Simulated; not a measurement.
# A low-energy model for SrFeO3 (cubic perovskite) (Pm-3m): bands, U and J

Aim: U, U′ and J for the Fe d shell of SrFeO3 (cubic perovskite) (Pm-3m).

Method: non-magnetic LDA, then constrained RPA, plane waves, PAW.

**1. The structure**

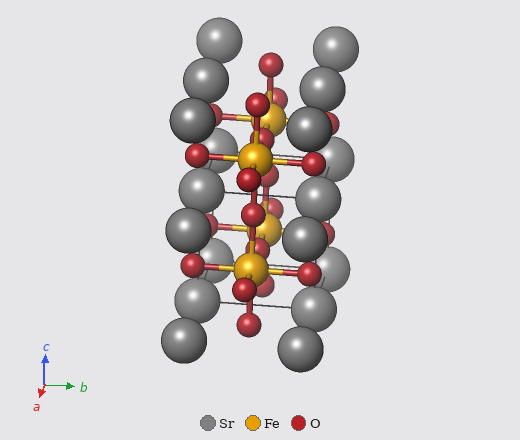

The cell as given, slightly off an axis (strontium grey, iron orange, oxygen red). 2×1×2 cells are drawn. Some periodic images of atoms are drawn too.

Structure file:

```cif
data_structure
_symmetry_space_group_name_H-M 'P 1'
_symmetry_Int_Tables_number 1
_cell_length_a 3.6965
_cell_length_b 3.6965
_cell_length_c 3.6965
_cell_angle_alpha 90.000
_cell_angle_beta 90.000
_cell_angle_gamma 90.000
_cell_volume 50.51
loop_
_atom_site_label
_atom_site_type_symbol
_atom_site_fract_x
_atom_site_fract_y
_atom_site_fract_z
_atom_site_occupancy
Sr1 Sr 0.00000 0.00000 0.00000 1
Fe2 Fe 0.50000 0.50000 0.50000 1
O3 O 0.50000 0.50000 0.00000 1
O4 O 0.50000 0.00000 0.50000 1
O5 O 0.00000 0.50000 0.50000 1
```

The structure was relaxed with LDA. The structure type comes from a generator and need not be one that this composition takes. The structure was generated from a model, not taken from a measurement. The runs that relaxed it are not among those shown. The program's search for lower electronic states was switched off, so nothing shows that the state found is the lowest. The default PAW set here is soft_2. Its files were made with PBE.

**2. LDA bands and orbital weights**

This step: DFT, LDA, plane waves, PAW.

Input file input.yaml:

```yaml
crystal:
  lattice:
    - [0.0, -3.69646055, 0.0]
    - [0.0, 0.0, 3.69646055]
    - [-3.69646055, 0.0, 0.0]
  atoms:
    - { symbol: Sr, position: [0.0, 0.0, 0.0] }
    - { symbol: Fe, position: [0.5, 0.5, 0.5] }
    - { symbol: O, position: [0.5, 0.5, 0.0] }
    - { symbol: O, position: [0.5, 0.0, 0.5] }
    - { symbol: O, position: [0.0, 0.5, 0.5] }
kpoints:
  mp_grid: { grid: [6, 6, 6] }
  band_path:
    path:
      - [[0.0, 0.0, 0.0], [0.0, 0.5, 0.0], [0.5, 0.5, 0.0], [0.0, 0.0, 0.0], [0.5, 0.5, 0.5], [0.0, 0.5, 0.0]]
      - [[0.5, 0.5, 0.5], [0.5, 0.5, 0.0]]
    npoints: 10
hamiltonian:
  xc: lda
scf:
  occupations: { method: gaussian, width: 0.08 }
  n_extra_bands: 19
  max_iter: 150
  lower_state_search: "off"
output:
  eigenvalues: true
  forces: true
  stress: true
  fatbands: true
  write_density: true
  write_potential: true
  elf: true
  volumetric_format: npy
```

Started as:

```sh
dft run input.yaml --threads 8 --pin off --max-ram 14745MiB --backend cpu --events-out ev --progress --plain --runs-dir out
```

Numbers of over 12 decimals in the logs are rounded to 6 here.

Output:

```text
scf.n_extra_bands = 19 over 22 filled bands (N_el = 44.0): the run solves 41 bands
Engine: dft, aarch64-unknown-linux-gnu
Pseudopotentials: kind: paw
Pseudopotential: Sr, paw, valence charge 10, recommended cutoff 420 eV (normal), Sr.paw
Pseudopotential: Fe, paw, valence charge 16, recommended cutoff 420 eV (normal), Fe.paw
Pseudopotential: O, paw, valence charge 6, recommended cutoff 420 eV (normal), O.paw
Functional definition: SPW92
  exchange = slater_x
  correlation = pw_c
Crystal: 5 atoms, lattice volume = 50.508 Å³
Basis set: ecut = 420 eV, 1021 PW (Γ)
Bands: 41, of which v1, the nominal top of the filled ones, is band 22 counted from 1 (21 counted from 0)
Symmetry: 48 space group operations
Space group: Pm-3m (ITA 221), of the structure as read, at distance tolerance 3.7e-5 Å
k-points: 20 of 216
Non-local potential: Sr, projectors of the file, l = 0: 3, l = 1: 2, l = 2: 2
Non-local potential: Fe, projectors of the file, l = 0: 3, l = 1: 2, l = 2: 3, l = 3: 1
Non-local potential: O, projectors of the file, l = 0: 2, l = 1: 2, l = 2: 1
PAW form: soft (Blöchl's): semilocal exchange-correlation on the pseudo side does not see the compensation charge
PAW frozen core: Sr, regenerated for the run's functional, and the local potential with it (the file was generated under x = pbe(κ = 0.804, μ = 0.219515), c = pbe(β = 0.066725))
PAW frozen core: Fe, regenerated for the run's functional, and the local potential with it (the file was generated under x = pbe(κ = 0.804, μ = 0.219515), c = pbe(β = 0.066725))
PAW frozen core: O, regenerated for the run's functional, and the local potential with it (the file was generated under x = pbe(κ = 0.804, μ = 0.219515), c = pbe(β = 0.066725))
PAW one-centre angular grid: Sr, 110 points (default); XC on 64 Gauss nodes
PAW one-centre angular grid: Fe, 590 points (default); XC on 64 Gauss nodes
PAW one-centre angular grid: O, 110 points (default); XC on 64 Gauss nodes
Initial density: superposition of atomic densities (neutral atoms: chi_scale 0, normalization atom), corrected by the library's trained network
Initial wavefunctions: pseudopotential atomic-orbital guess
Functional: x = slater, c = lda
SCF iter   1: F=—  HF=-9532.560918 eV  |F-HF|=—  |Δ(HF+E_count)|=         —  Δρ=1.95e-2  dr2=1.57e-1  ethr=1.77e-3  ⟨swp⟩=7.5  Hψ=4057  notcnv=0  defer=163
preconditioner: auto → Kerker (q_TF=auto, 2.666 Å⁻¹)  [metal: Δε(μ)=0.036 eV  Ē_g=20.277 eV  σ=0.080 eV  W_gap=0.24  n_scr=18 (ndim 8)  ℏωp=30.5 eV  f_vac=0.000  D(μ)=4.97/eV (n_scr^D=80)]
SCF iter   2: F=—  HF=-9532.530656 eV  |F-HF|=—  |Δ(HF+E_count)|=   3.03e-2  Δρ=1.10e-2  dr2=5.85e-2  ethr=3.56e-4  ⟨swp⟩=1.9  Hψ=1086  notcnv=0  defer=201
SCF iter   3: F=—  HF=-9532.517011 eV  |F-HF|=—  |Δ(HF+E_count)|=   1.36e-2  Δρ=1.65e-3  dr2=9.08e-4  ethr=1.33e-4  ⟨swp⟩=2.0  Hψ=979  notcnv=0  defer=201
SCF iter   4: F=—  HF=-9532.516847 eV  |F-HF|=—  |Δ(HF+E_count)|=   1.64e-4  Δρ=5.99e-4  dr2=2.67e-4  ethr=2.06e-6  ⟨swp⟩=1.9  Hψ=878  notcnv=0  defer=201
SCF iter   5: F=—  HF=-9532.516761 eV  |F-HF|=—  |Δ(HF+E_count)|=   8.64e-5  Δρ=1.61e-4  dr2=3.19e-5  ethr=6.08e-7  ⟨swp⟩=1.6  Hψ=711  notcnv=0  defer=201
SCF iter   6: F=—  HF=-9532.516761 eV  |F-HF|=—  |Δ(HF+E_count)|=   2.93e-7  Δρ=6.20e-5  dr2=2.54e-6  ethr=7.24e-8  ⟨swp⟩=2.4  Hψ=857  notcnv=0  defer=201
SCF iter   7: F=-9532.516760 eV  HF=-9532.516760 eV  |F-HF|=4.27e-9  |Δ(HF+E_count)|=   3.34e-7  Δρ=7.33e-6  dr2=1.37e-8  ethr=2.27e-10  ⟨swp⟩=15.8  Hψ=6769  notcnv=0
SCF 1 converged in 7 iterations: F = -9532.516760 eV  dr2 = 1.37e-8
  greatest PAW one-centre occupation: 1.001 electrons in one spin orbital (limit 2), on the Fe atom at site 1 (counted from 0), in its partial waves of l = 0
NSCF: frozen V_eff on 62 k-points
SCF converged after 7 iterations
Free energy (F): -9532.516760 eV
Harris-Foulkes:  -9532.516760 eV  (|F-HF|=4.27e-9)
Internal energy: -9532.502296 eV  (E = F + TS)
E sigma→0 (E₀):  -9532.509528 eV
Entropy (-TS):   -0.014464 eV (-2.893 meV/atom)
Fermi energy:    12.418043 eV
--- Per-component energies (eV) ---
  E_band       = -288.399610
  E_kinetic    = 1124.596089
  E_local      = -4169.510860  (includes V_loc(G=0)·N_el)
  E_nonlocal   = 572.776522
  E_hartree    = 1610.914147
  E_xc         = -509.860530
  E_vxc        = -597.872972  (∫ρ·V_xc dr)
  E_paw        = -4337.175024  (= ΣΔE_a)
  E_vpaw       = -440.220242  (= ΣTr[D̂ρ^β])
  E_aug_tail   = 0.008425  (compensation charges beyond the density's cutoff)
  E_ewald      = -3825.237502
  E_core_change = 0.986436  (= ΣΔE_core)
  E_smearing   = -0.014464  (= −TS)
  E_closure    = -0.000000  (closes the sum)
  Σ components = -9532.516760   (vs F -9532.516760, Δ=0.00e0)
--- Forces (eV/Å), atoms counted from 1 ---
  atom   1  Sr     0.00000000    -0.00000000    -0.00000000
  atom   2  Fe    -0.00000000    -0.00000000     0.00000000
  atom   3  O     -0.00000000    -0.00000000     0.00000000
  atom   4  O     -0.00000000     0.00000000     0.00000000
  atom   5  O     -0.00000000     0.00000000    -0.00000000
  max |Σ_I F_I| component: 7.44e-29 eV/Å
--- Stress (GPa, compression-positive) ---
        0.041857       0.000000       0.000000
        0.000000       0.041857       0.000000
        0.000000       0.000000       0.041857
  P = ⅓ Tr σ = 0.0419 GPa (0.419 kbar)
--- Band table (eV; the first three rows and the last of 20) ---
  k-point 0: bands = [... 18 lower, 10.4127, 10.4127, 11.1201, 11.1201, 11.1201, 12.0143, 12.0143, 17.3022, ... 15 higher]
  k-point 1: bands = [... 18 lower, 10.4276, 10.6954, 10.6954, 11.6087, 11.6087, 12.0228, 13.1007, 17.8447, ... 15 higher]
  k-point 2: bands = [... 18 lower, 10.4576, 10.5495, 10.5495, 12.0330, 12.3640, 12.3640, 14.1897, 19.0265, ... 15 higher]
  k-point 19: bands = [... 18 lower, 11.5892, 11.5892, 12.9103, 12.9103, 12.9103, 16.7154, 16.7154, 19.4113, ... 15 higher]
```

Wall time 1.8 s (8 threads of Arm Neoverse V2, shared host); peak memory 0.41 GiB; 8.6 s of CPU time.

In the SCF lines HF is the Harris–Foulkes energy and dr2 the Hartree energy of the density residual, in eV; the loop may stop once dr2 is under the threshold and the program's other checks hold. Hψ counts applications of the Hamiltonian.

This step gave:

| Quantity | Value |
| --- | --- |
| pressure | 0.04186 GPa |

Electronic bands along the path, in eV, zero at the Fermi level:

| point | band 18 | band 19 | band 20 | band 21 | band 22 | band 23 | band 24 | band 25 |
| --- | --- | --- | --- | --- | --- | --- | --- | --- |
| Γ | -2.01 | -2.01 | -2.01 | -1.30 | -1.30 | -1.30 | -0.40 | -0.40 |
| X | -3.27 | -1.95 | -1.95 | -1.95 | -0.38 | 0.25 | 0.25 | 2.17 |
| M | -2.51 | -2.51 | -0.94 | 0.08 | 0.08 | 0.11 | 0.74 | 4.29 |
| Γ | -2.01 | -2.01 | -2.01 | -1.30 | -1.30 | -1.30 | -0.40 | -0.40 |
| R | -0.83 | -0.83 | -0.83 | 0.49 | 0.49 | 0.49 | 4.30 | 4.30 |
| X | -3.27 | -1.95 | -1.95 | -1.95 | -0.38 | 0.25 | 0.25 | 2.17 |
| jump to R | -0.83 | -0.83 | -0.83 | 0.49 | 0.49 | 0.49 | 4.30 | 4.30 |
| M | -2.51 | -2.51 | -0.94 | 0.08 | 0.08 | 0.11 | 0.74 | 4.29 |

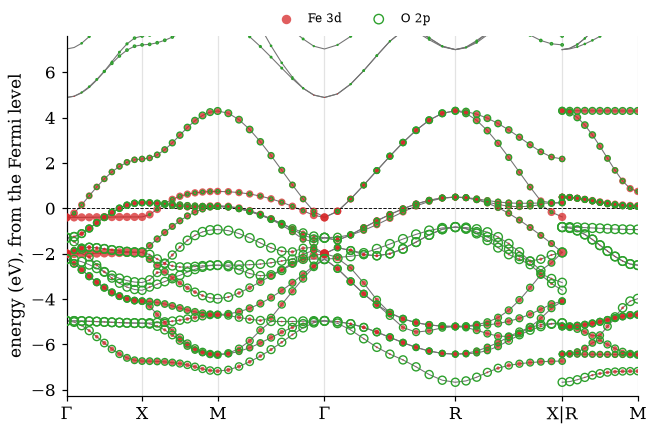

Electronic bands along the path; dots are coloured as in the legend, and their area grows with the weight.

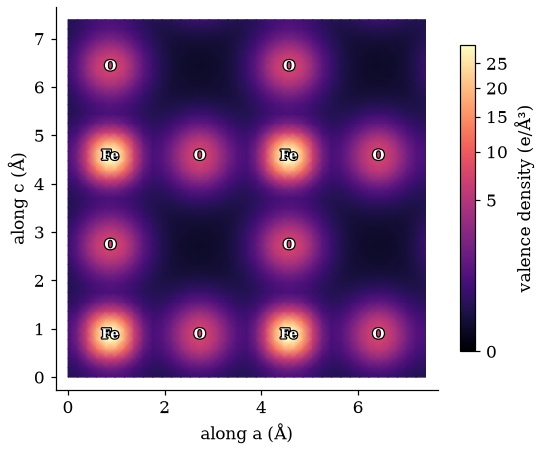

Valence density in the ac plane at fractional y = 0.500, with atoms of Fe and O within 0.2 Å of it. It is the smooth field of the valence electrons, not physical close to the nuclei. The map starts off the cell's origin, so that atoms lie inside it. The colour scale is stretched toward low values.

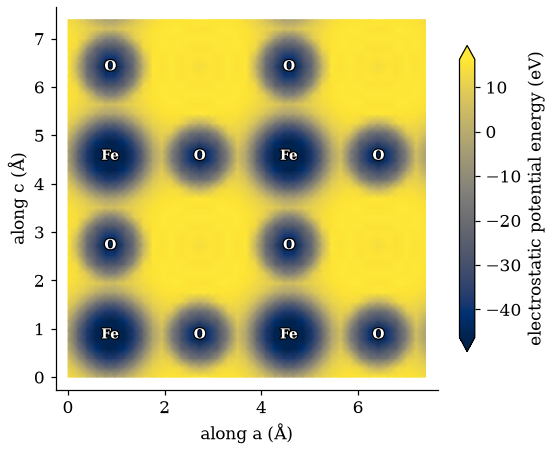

Electrostatic potential energy in the ac plane at fractional y = 0.500, with atoms of Fe and O within 0.2 Å of it. With pseudopotentials it is smooth inside the atoms' cores, unlike the true potential. The map starts off the cell's origin, so that atoms lie inside it.

(Continued in part 2 of 2.)

[Paths, hosts, dates, memory and timing lines, banners, echoed tables and standing remarks are left out of the program output.]

[Logs are printed without paths, hosts, clocks, repeated set-up lines and the standing remarks that a program may print on its own settings, such as how far it seeks lower states.]

[Runs of the session that timed out or met a known fault of the program may be left out.]

[Hosts, paths, dates, database ids (printed as entryN), source tags and the programs' standing remarks are cut or masked in the printed files.]
